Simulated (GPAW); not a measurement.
# Si: crystal density minus free atoms

Si in the cubic space group Fd3̄m, a = 5.431 Å. The map shows the electron density less that of free, spherical, neutral atoms set at the same places, in a plane through a Si atom and its nearest neighbour. It comes from a density by PBE in GPAW (a 900 eV cutoff and 11 × 11 × 11 k-points). Red marks more electrons than in the free atoms, blue fewer; grey discs hide the 0.65 Å about each nucleus in or near the plane.

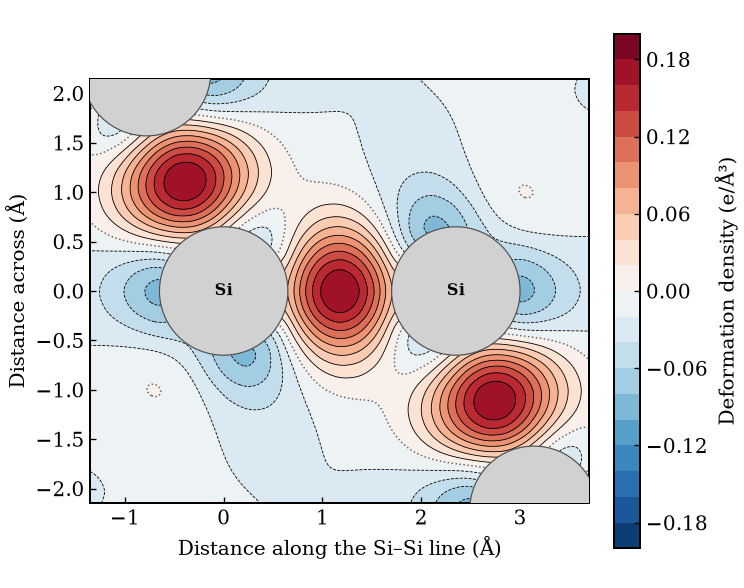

The two atoms are 2.35 Å apart, and the deformation density between them is highest about halfway, at 0.191 e/Å³. This pile-up between the nuclei is the sign of a covalent bond.

Unless a measurement is named, the values are calculated.

Cost of the run (GPAW, SCF and density, PBE, Si, 2 atoms, k-mesh 11×11×11, cutoff 900 eV): 8.1 s of wall time on 4 MPI ranks of Arm Neoverse V1, shared host.
